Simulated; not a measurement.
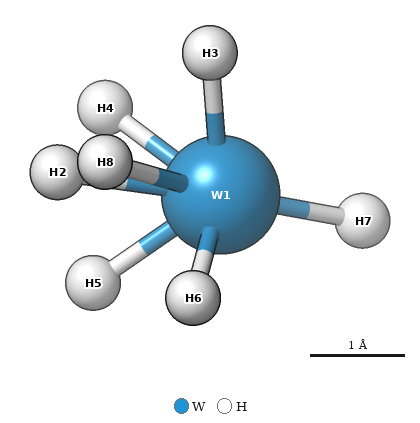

Figure 1. The starting structure (ball-and-stick view, seen at a tilt; atoms are numbered from 1 in the order of the input). Sticks mark near contacts.

Molecular dynamics of WH7 (part 1 of 3)

The run: molecular dynamics of WH7, multiplicity 2. Method and program: UKS LDA/def2-SVP.

It belongs to a series of runs on one base structure; here: dynamics from the highest image of the converged band. Figures and captions count atoms from 1; the log counts them from 0 in places.

Input file
```yaml
crystal:
  periodic: [false, false, false]
  atoms:
    - { symbol: W, position_ang: [0.096917, -0.090398, -0.214089] }
    - { symbol: H, position_ang: [-0.313654, 0.297677, 1.572687] }
    - { symbol: H, position_ang: [1.511238, 0.386367, 0.588036] }
    - { symbol: H, position_ang: [-0.080582, 1.425338, 0.51251] }
    - { symbol: H, position_ang: [-1.427145, 0.065688, 0.499792] }
    - { symbol: H, position_ang: [-0.372074, -1.51703, 0.570595] }
    - { symbol: H, position_ang: [0.257623, -0.235203, -1.98529] }
    - { symbol: H, position_ang: [0.327676, -0.33244, 1.635758] }
magnetization:
  spin_polarized: true
  initial_magnetization: 1
basis:
  gaussian: { orbitals: def2-SVP }
hamiltonian:
  xc: lda
md:
  timestep: 0.5
  n_steps: 200
  ensemble: nve
  temperature: 300.0
  initial_velocities: maxwell_boltzmann
  seed: 8410
```

Run as:
```bash
dft run input.yaml --threads 1 --pin off --max-ram 2048MiB --backend cpu --events-out ev --progress --plain --runs-dir out
```

What the program printed
```
Engine: dft, x86_64-unknown-linux-gnu
Functional definition: SPW92
  exchange = slater_x
  correlation = pw_c
713 factors; their error is unknown
mean field evaluation 1: about -1928.5330 eV, gradient 1.6e1 eV
mean field evaluation 2: about -1926.9176 eV, gradient 2.5e1 eV
mean field evaluation 4: about -1930.2876 eV, gradient 1.9e0 eV
mean field evaluation 8: about -1930.3088 eV, gradient 4.3e-2 eV
mean field evaluation 16: about -1930.2766 eV, gradient 4.0e-5 eV
mean field -1930.27662228 eV, -70.9363574805 hartree, gradient 4.0e-5 eV, S^2 0.753042; 0 other end points of the search recorded, 0 dependent functions left out
the calculation of the forces begins
reference -1930.27666921 eV, -70.9363592048 hartree; 11, 10 occupied and 56, 57 virtual orbitals, 713 factors
md step     0: t =     0.00 fs  T =   300.0 K  F+E_penalty+E_count = -1930.27662228 eV  E_kin = 0.232668 eV  conserved = -1930.04395429 eV  (28 SCF iters)
these checks for a lower state are left out or cut short: starts, cluster_reference, orbital_swaps, neighbouring_geometries, increment
713 factors; their error is unknown
mean field -1930.27238187 eV, -70.9362016481 hartree, gradient 2.0e-5 eV, S^2 0.753067; 0 other end points of the search recorded, 0 dependent functions left out
the calculation of the forces begins
reference -1930.27242888 eV, -70.9362033756 hartree; 11, 10 occupied and 56, 57 virtual orbitals, 713 factors
md step     1: t =     0.50 fs  T =   294.6 K  F+E_penalty+E_count = -1930.27238187 eV  E_kin = 0.228464 eV  conserved = -1930.04391749 eV  (31 SCF iters)
[... from here on the SCF iterations and repeated set-up lines of each step are left out, up to the last step ...]
md step     2: t =     1.00 fs  T =   278.9 K  F+E_penalty+E_count = -1930.26012385 eV  E_kin = 0.216301 eV  conserved = -1930.04382276 eV  (31 SCF iters)
md step     3: t =     1.50 fs  T =   254.8 K  F+E_penalty+E_count = -1930.24132945 eV  E_kin = 0.197646 eV  conserved = -1930.04368362 eV  (31 SCF iters)
md step     4: t =     2.00 fs  T =   225.2 K  F+E_penalty+E_count = -1930.21818737 eV  E_kin = 0.174668 eV  conserved = -1930.04351943 eV  (30 SCF iters)
md step     5: t =     2.50 fs  T =   193.3 K  F+E_penalty+E_count = -1930.19328289 eV  E_kin = 0.149929 eV  conserved = -1930.04335344 eV  (31 SCF iters)
md step     6: t =     3.00 fs  T =   162.5 K  F+E_penalty+E_count = -1930.16923431 eV  E_kin = 0.126026 eV  conserved = -1930.04320789 eV  (30 SCF iters)
md step     7: t =     3.50 fs  T =   135.7 K  F+E_penalty+E_count = -1930.14834011 eV  E_kin = 0.105239 eV  conserved = -1930.04310082 eV  (31 SCF iters)
md step     8: t =     4.00 fs  T =   115.1 K  F+E_penalty+E_count = -1930.13229490 eV  E_kin = 0.089252 eV  conserved = -1930.04304256 eV  (30 SCF iters)
md step     9: t =     4.50 fs  T =   101.8 K  F+E_penalty+E_count = -1930.12202240 eV  E_kin = 0.078987 eV  conserved = -1930.04303524 eV  (31 SCF iters)
md step    10: t =     5.00 fs  T =    96.1 K  F+E_penalty+E_count = -1930.11764040 eV  E_kin = 0.074567 eV  conserved = -1930.04307316 eV  (31 SCF iters)
md step    11: t =     5.50 fs  T =    97.2 K  F+E_penalty+E_count = -1930.11854667 eV  E_kin = 0.075401 eV  conserved = -1930.04314542 eV  (31 SCF iters)
md step    12: t =     6.00 fs  T =   103.6 K  F+E_penalty+E_count = -1930.12358901 eV  E_kin = 0.080350 eV  conserved = -1930.04323867 eV  (31 SCF iters)
md step    13: t =     6.50 fs  T =   113.4 K  F+E_penalty+E_count = -1930.13127676 eV  E_kin = 0.087937 eV  conserved = -1930.04333952 eV  (31 SCF iters)
md step    14: t =     7.00 fs  T =   124.5 K  F+E_penalty+E_count = -1930.13999577 eV  E_kin = 0.096560 eV  conserved = -1930.04343607 eV  (30 SCF iters)
md step    15: t =     7.50 fs  T =   135.0 K  F+E_penalty+E_count = -1930.14820203 eV  E_kin = 0.104684 eV  conserved = -1930.04351848 eV  (31 SCF iters)
md step    16: t =     8.00 fs  T =   143.1 K  F+E_penalty+E_count = -1930.15458295 eV  E_kin = 0.111004 eV  conserved = -1930.04357898 eV  (31 SCF iters)
md step    17: t =     8.50 fs  T =   147.7 K  F+E_penalty+E_count = -1930.15818496 eV  E_kin = 0.114573 eV  conserved = -1930.04361167 eV  (31 SCF iters)
md step    18: t =     9.00 fs  T =   148.1 K  F+E_penalty+E_count = -1930.15850818 eV  E_kin = 0.114896 eV  conserved = -1930.04361252 eV  (30 SCF iters)
md step    19: t =     9.50 fs  T =   144.4 K  F+E_penalty+E_count = -1930.15556630 eV  E_kin = 0.111985 eV  conserved = -1930.04358098 eV  (31 SCF iters)
md step    20: t =    10.00 fs  T =   137.2 K  F+E_penalty+E_count = -1930.14989772 eV  E_kin = 0.106378 eV  conserved = -1930.04351931 eV  (31 SCF iters)
md step    21: t =    10.50 fs  T =   127.8 K  F+E_penalty+E_count = -1930.14251809 eV  E_kin = 0.099083 eV  conserved = -1930.04343478 eV  (31 SCF iters)
md step    22: t =    11.00 fs  T =   117.9 K  F+E_penalty+E_count = -1930.13479683 eV  E_kin = 0.091457 eV  conserved = -1930.04333991 eV  (30 SCF iters)
md step    23: t =    11.50 fs  T =   109.6 K  F+E_penalty+E_count = -1930.12825802 eV  E_kin = 0.085008 eV  conserved = -1930.04325049 eV  (30 SCF iters)
md step    24: t =    12.00 fs  T =   104.6 K  F+E_penalty+E_count = -1930.12432951 eV  E_kin = 0.081146 eV  conserved = -1930.04318324 eV  (30 SCF iters)
md step    25: t =    12.50 fs  T =   104.4 K  F+E_penalty+E_count = -1930.12408368 eV  E_kin = 0.080932 eV  conserved = -1930.04315157 eV  (31 SCF iters)
md step    26: t =    13.00 fs  T =   109.4 K  F+E_penalty+E_count = -1930.12802998 eV  E_kin = 0.084868 eV  conserved = -1930.04316225 eV  (30 SCF iters)
md step    27: t =    13.50 fs  T =   119.7 K  F+E_penalty+E_count = -1930.13601048 eV  E_kin = 0.092797 eV  conserved = -1930.04321381 eV  (31 SCF iters)
md step    28: t =    14.00 fs  T =   134.0 K  F+E_penalty+E_count = -1930.14722241 eV  E_kin = 0.103925 eV  conserved = -1930.04329719 eV  (31 SCF iters)
md step    29: t =    14.50 fs  T =   150.8 K  F+E_penalty+E_count = -1930.16035548 eV  E_kin = 0.116956 eV  conserved = -1930.04339898 eV  (30 SCF iters)
md step    30: t =    15.00 fs  T =   168.0 K  F+E_penalty+E_count = -1930.17379979 eV  E_kin = 0.130295 eV  conserved = -1930.04350467 eV  (30 SCF iters)
md step    31: t =    15.50 fs  T =   183.4 K  F+E_penalty+E_count = -1930.18587336 eV  E_kin = 0.142272 eV  conserved = -1930.04360122 eV  (30 SCF iters)
md step    32: t =    16.00 fs  T =   195.2 K  F+E_penalty+E_count = -1930.19503009 eV  E_kin = 0.151352 eV  conserved = -1930.04367798 eV  (30 SCF iters)
md step    33: t =    16.50 fs  T =   201.5 K  F+E_penalty+E_count = -1930.20003260 eV  E_kin = 0.156306 eV  conserved = -1930.04372651 eV  (30 SCF iters)
md step    34: t =    17.00 fs  T =   201.6 K  F+E_penalty+E_count = -1930.20009048 eV  E_kin = 0.156350 eV  conserved = -1930.04374047 eV  (30 SCF iters)
md step    35: t =    17.50 fs  T =   195.0 K  F+E_penalty+E_count = -1930.19496471 eV  E_kin = 0.151249 eV  conserved = -1930.04371588 eV  (30 SCF iters)
md step    36: t =    18.00 fs  T =   182.3 K  F+E_penalty+E_count = -1930.18502858 eV  E_kin = 0.141376 eV  conserved = -1930.04365302 eV  (31 SCF iters)
md step    37: t =    18.50 fs  T =   164.7 K  F+E_penalty+E_count = -1930.17126184 eV  E_kin = 0.127704 eV  conserved = -1930.04355752 eV  (30 SCF iters)
md step    38: t =    19.00 fs  T =   144.0 K  F+E_penalty+E_count = -1930.15515920 eV  E_kin = 0.111718 eV  conserved = -1930.04344107 eV  (31 SCF iters)
md step    39: t =    19.50 fs  T =   122.8 K  F+E_penalty+E_count = -1930.13854852 eV  E_kin = 0.095229 eV  conserved = -1930.04331954 eV  (30 SCF iters)
md step    40: t =    20.00 fs  T =   103.3 K  F+E_penalty+E_count = -1930.12334174 eV  E_kin = 0.080132 eV  conserved = -1930.04320990 eV  (30 SCF iters)
md step    41: t =    20.50 fs  T =    87.9 K  F+E_penalty+E_count = -1930.11126334 eV  E_kin = 0.068135 eV  conserved = -1930.04312786 eV  (31 SCF iters)
md step    42: t =    21.00 fs  T =    78.0 K  F+E_penalty+E_count = -1930.10360641 eV  E_kin = 0.060522 eV  conserved = -1930.04308393 eV  (30 SCF iters)
md step    43: t =    21.50 fs  T =    74.8 K  F+E_penalty+E_count = -1930.10106553 eV  E_kin = 0.057983 eV  conserved = -1930.04308207 eV  (30 SCF iters)
md step    44: t =    22.00 fs  T =    78.1 K  F+E_penalty+E_count = -1930.10367195 eV  E_kin = 0.060552 eV  conserved = -1930.04311965 eV  (30 SCF iters)
md step    45: t =    22.50 fs  T =    87.2 K  F+E_penalty+E_count = -1930.11083229 eV  E_kin = 0.067644 eV  conserved = -1930.04318847 eV  (30 SCF iters)
md step    46: t =    23.00 fs  T =   100.8 K  F+E_penalty+E_count = -1930.12145283 eV  E_kin = 0.078175 eV  conserved = -1930.04327778 eV  (30 SCF iters)
md step    47: t =    23.50 fs  T =   117.0 K  F+E_penalty+E_count = -1930.13411411 eV  E_kin = 0.090739 eV  conserved = -1930.04337533 eV  (31 SCF iters)
md step    48: t =    24.00 fs  T =   133.8 K  F+E_penalty+E_count = -1930.14726639 eV  E_kin = 0.103797 eV  conserved = -1930.04346912 eV  (31 SCF iters)
md step    49: t =    24.50 fs  T =   149.4 K  F+E_penalty+E_count = -1930.15941998 eV  E_kin = 0.115871 eV  conserved = -1930.04354894 eV  (31 SCF iters)
md step    50: t =    25.00 fs  T =   162.1 K  F+E_penalty+E_count = -1930.16931267 eV  E_kin = 0.125707 eV  conserved = -1930.04360616 eV  (30 SCF iters)
md step    51: t =    25.50 fs  T =   170.7 K  F+E_penalty+E_count = -1930.17604824 eV  E_kin = 0.132414 eV  conserved = -1930.04363455 eV  (31 SCF iters)
md step    52: t =    26.00 fs  T =   174.8 K  F+E_penalty+E_count = -1930.17919708 eV  E_kin = 0.135567 eV  conserved = -1930.04363044 eV  (31 SCF iters)
md step    53: t =    26.50 fs  T =   174.4 K  F+E_penalty+E_count = -1930.17885147 eV  E_kin = 0.135257 eV  conserved = -1930.04359413 eV  (31 SCF iters)
md step    54: t =    27.00 fs  T =   170.3 K  F+E_penalty+E_count = -1930.17562010 eV  E_kin = 0.132090 eV  conserved = -1930.04353015 eV  (30 SCF iters)
md step    55: t =    27.50 fs  T =   163.9 K  F+E_penalty+E_count = -1930.17055039 eV  E_kin = 0.127103 eV  conserved = -1930.04344770 eV  (32 SCF iters)
md step    56: t =    28.00 fs  T =   156.8 K  F+E_penalty+E_count = -1930.16497367 eV  E_kin = 0.121613 eV  conserved = -1930.04336086 eV  (31 SCF iters)
md step    57: t =    28.50 fs  T =   150.9 K  F+E_penalty+E_count = -1930.16028268 eV  E_kin = 0.116997 eV  conserved = -1930.04328576 eV  (32 SCF iters)
md step    58: t =    29.00 fs  T =   147.6 K  F+E_penalty+E_count = -1930.15767768 eV  E_kin = 0.114440 eV  conserved = -1930.04323738 eV  (30 SCF iters)
md step    59: t =    29.50 fs  T =   147.9 K  F+E_penalty+E_count = -1930.15793294 eV  E_kin = 0.114707 eV  conserved = -1930.04322583 eV  (30 SCF iters)
md step    60: t =    30.00 fs  T =   152.1 K  F+E_penalty+E_count = -1930.16124015 eV  E_kin = 0.117987 eV  conserved = -1930.04325355 eV  (30 SCF iters)
md step    61: t =    30.50 fs  T =   159.7 K  F+E_penalty+E_count = -1930.16717008 eV  E_kin = 0.123855 eV  conserved = -1930.04331480 eV  (31 SCF iters)
md step    62: t =    31.00 fs  T =   169.4 K  F+E_penalty+E_count = -1930.17476191 eV  E_kin = 0.131365 eV  conserved = -1930.04339723 eV  (31 SCF iters)
md step    63: t =    31.50 fs  T =   179.5 K  F+E_penalty+E_count = -1930.18271517 eV  E_kin = 0.139230 eV  conserved = -1930.04348510 eV  (30 SCF iters)
md step    64: t =    32.00 fs  T =   188.3 K  F+E_penalty+E_count = -1930.18963548 eV  E_kin = 0.146072 eV  conserved = -1930.04356300 eV  (31 SCF iters)
md step    65: t =    32.50 fs  T =   194.3 K  F+E_penalty+E_count = -1930.19427919 eV  E_kin = 0.150661 eV  conserved = -1930.04361833 eV  (31 SCF iters)
md step    66: t =    33.00 fs  T =   196.1 K  F+E_penalty+E_count = -1930.19575485 eV  E_kin = 0.152112 eV  conserved = -1930.04364284 eV  (31 SCF iters)
md step    67: t =    33.50 fs  T =   193.4 K  F+E_penalty+E_count = -1930.19365757 eV  E_kin = 0.150024 eV  conserved = -1930.04363313 eV  (30 SCF iters)
md step    68: t =    34.00 fs  T =   186.4 K  F+E_penalty+E_count = -1930.18812770 eV  E_kin = 0.144538 eV  conserved = -1930.04359017 eV  (30 SCF iters)
md step    69: t =    34.50 fs  T =   175.8 K  F+E_penalty+E_count = -1930.17983599 eV  E_kin = 0.136317 eV  conserved = -1930.04351936 eV  (31 SCF iters)
md step    70: t =    35.00 fs  T =   163.1 K  F+E_penalty+E_count = -1930.16989747 eV  E_kin = 0.126468 eV  conserved = -1930.04342988 eV  (30 SCF iters)
md step    71: t =    35.50 fs  T =   150.1 K  F+E_penalty+E_count = -1930.15972130 eV  E_kin = 0.116387 eV  conserved = -1930.04333446 eV  (30 SCF iters)
md step    72: t =    36.00 fs  T =   138.7 K  F+E_penalty+E_count = -1930.15080740 eV  E_kin = 0.107559 eV  conserved = -1930.04324814 eV  (30 SCF iters)
md step    73: t =    36.50 fs  T =   130.6 K  F+E_penalty+E_count = -1930.14451206 eV  E_kin = 0.101327 eV  conserved = -1930.04318529 eV  (30 SCF iters)
md step    74: t =    37.00 fs  T =   127.2 K  F+E_penalty+E_count = -1930.14181996 eV  E_kin = 0.098662 eV  conserved = -1930.04315774 eV  (31 SCF iters)
md step    75: t =    37.50 fs  T =   128.9 K  F+E_penalty+E_count = -1930.14316173 eV  E_kin = 0.099990 eV  conserved = -1930.04317132 eV  (31 SCF iters)
md step    76: t =    38.00 fs  T =   135.5 K  F+E_penalty+E_count = -1930.14832046 eV  E_kin = 0.105096 eV  conserved = -1930.04322492 eV  (30 SCF iters)
md step    77: t =    38.50 fs  T =   145.9 K  F+E_penalty+E_count = -1930.15645155 eV  E_kin = 0.113141 eV  conserved = -1930.04331033 eV  (31 SCF iters)
md step    78: t =    39.00 fs  T =   158.3 K  F+E_penalty+E_count = -1930.16622023 eV  E_kin = 0.122808 eV  conserved = -1930.04341176 eV  (30 SCF iters)
md step    79: t =    39.50 fs  T =   170.9 K  F+E_penalty+E_count = -1930.17604268 eV  E_kin = 0.132532 eV  conserved = -1930.04351045 eV  (32 SCF iters)
md step    80: t =    40.00 fs  T =   181.5 K  F+E_penalty+E_count = -1930.18438169 eV  E_kin = 0.140794 eV  conserved = -1930.04358789 eV  (30 SCF iters)
md step    81: t =    40.50 fs  T =   188.8 K  F+E_penalty+E_count = -1930.19003644 eV  E_kin = 0.146406 eV  conserved = -1930.04363034 eV  (31 SCF iters)
md step    82: t =    41.00 fs  T =   191.8 K  F+E_penalty+E_count = -1930.19235183 eV  E_kin = 0.148718 eV  conserved = -1930.04363373 eV  (31 SCF iters)
md step    83: t =    41.50 fs  T =   190.4 K  F+E_penalty+E_count = -1930.19127999 eV  E_kin = 0.147675 eV  conserved = -1930.04360534 eV  (31 SCF iters)
md step    84: t =    42.00 fs  T =   185.3 K  F+E_penalty+E_count = -1930.18727071 eV  E_kin = 0.143711 eV  conserved = -1930.04356015 eV  (31 SCF iters)
md step    85: t =    42.50 fs  T =   177.3 K  F+E_penalty+E_count = -1930.18104168 eV  E_kin = 0.137528 eV  conserved = -1930.04351408 eV  (30 SCF iters)
md step    86: t =    43.00 fs  T =   167.4 K  F+E_penalty+E_count = -1930.17333895 eV  E_kin = 0.129864 eV  conserved = -1930.04347536 eV  (31 SCF iters)
md step    87: t =    43.50 fs  T =   156.5 K  F+E_penalty+E_count = -1930.16480777 eV  E_kin = 0.121366 eV  conserved = -1930.04344185 eV  (31 SCF iters)
md step    88: t =    44.00 fs  T =   145.2 K  F+E_penalty+E_count = -1930.15601521 eV  E_kin = 0.112610 eV  conserved = -1930.04340521 eV  (32 SCF iters)
md step    89: t =    44.50 fs  T =   134.4 K  F+E_penalty+E_count = -1930.14756314 eV  E_kin = 0.104203 eV  conserved = -1930.04335994 eV  (31 SCF iters)
md step    90: t =    45.00 fs  T =   124.9 K  F+E_penalty+E_count = -1930.14016894 eV  E_kin = 0.096861 eV  conserved = -1930.04330832 eV  (31 SCF iters)
```

The LDA/def2-SVP dynamics run behind this (8 atoms in its input) took 3.5 min on one thread of Intel Xeon Platinum 8488C (Sapphire Rapids), with a peak memory of 0.14 GiB. The host was shared, and the program was a development build.
